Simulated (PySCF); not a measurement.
# C$_{4}$H$_{5}$NS: what the fields show

Input

```
{"job": {"kind": "uv", "xc": "CAM-B3LYP", "basis": "def2-SVPD", "ip": true}, "charge": 0, "multiplicity": 1}
C     -1.329436    -0.348406     0.583414
C     -0.001668     0.042221     0.018393
C      0.828722    -0.805165    -0.779904
N      1.968372    -0.312184    -1.200426
S      2.123247     1.242446    -0.652321
C      0.624585     1.256559     0.170268
H     -1.240405    -1.231015     1.236157
H     -2.042786    -0.604663    -0.215783
H     -1.767325     0.465727     1.176469
H      0.569886    -1.832884    -1.056754
H      0.266806     2.127383     0.720491
```

Command:

```sh
OMP_NUM_THREADS=1 python probes_run.py task.json out
```

Geometry: PBE0-D3(BJ)/def2-SVP.

Level of theory: CAM-B3LYP/def2-SVPD, SCF density, gas phase (PySCF 2.14.0).

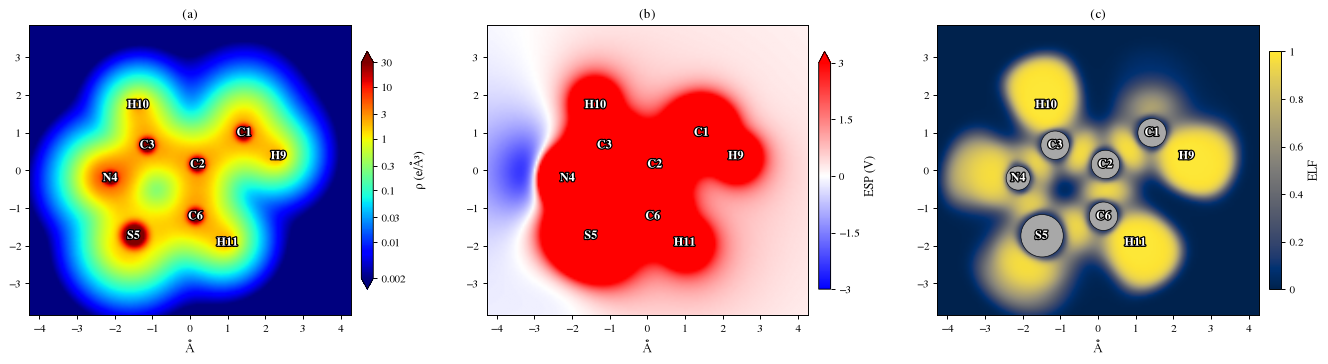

Figure 1. (a) total electron density; (b) molecular electrostatic potential; (c) ELF on the plane of atoms C2, C6 and S5. Grey discs cover the atomic cores in the ELF map.

> What do the fields say about this system?

- The section cuts through C, N, S and H sites.
- C–N (1.31 Å): ρ is about 2.6 e/Å³ halfway; the ELF peaks at about 0.90 between the atoms; a covalent bond.
- C–C (1.37 Å): ρ is about 2.1 e/Å³ halfway; the ELF peaks at about 0.95 between the atoms: localised, covalent bonding.
- S–N (1.66 Å): the density is about 1.6 e/Å³ at the midpoint; the ELF peaks at about 0.90 between the atoms (a covalent bond).
- C–S (1.71 Å): ρ is about 1.5 e/Å³ halfway; the ELF peaks at about 0.95 between the atoms; localised, covalent bonding.
- C–H (1.09 Å): ρ at the midpoint is about 2 e/Å³; the ELF climbs to about 1 towards the hydrogen, as it does in any bond to H: a covalent bond by its length.
- The ELF also peaks beside S5 and N4, away from the bonds: lone-pair regions.
- In this plane, outside the dense part of the molecule, the potential is most negative (−2.3 V) near N4.

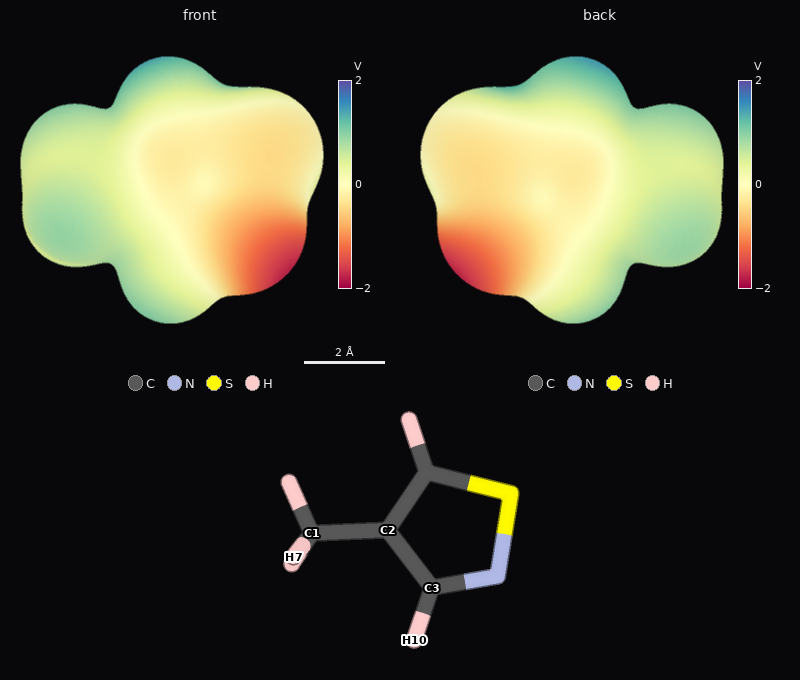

Figure 2. The molecular electrostatic potential painted on the density surface at 0.002 e/bohr³, seen from the front and from behind; the colour scale runs from red (negative) to blue (positive). The bare structure is drawn below in the same view.

> Describe the electrostatic potential map.

The most negative region (about −1.7 V) lies over N4, the most positive (about +1.4 V) over H11. N4 is a likely acceptor of a hydrogen bond.

> How polar is the molecule by this calculation?

Its dipole moment is 2.92 D.

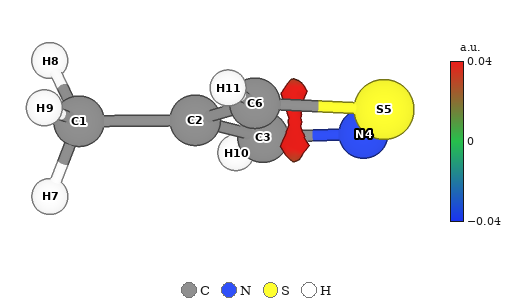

Figure 3. Non-covalent interaction (NCI) plot: the surface where the reduced density gradient is 0.5, for densities under 0.05 a.u., coloured by sign(λ₂)ρ; seen from one side.

> Identify the weak interactions.

Inside the ring or cage of C2, C3, N4, S5 and C6: steric crowding (red).

Cost: the TDDFT CAM-B3LYP/def2-SVPD run behind this (11 atoms in its input) took 54 s of wall time on one thread of Intel Xeon 6975P-C, with a peak memory of 0.9 GiB. The host was shared with other jobs, which can slow a run.
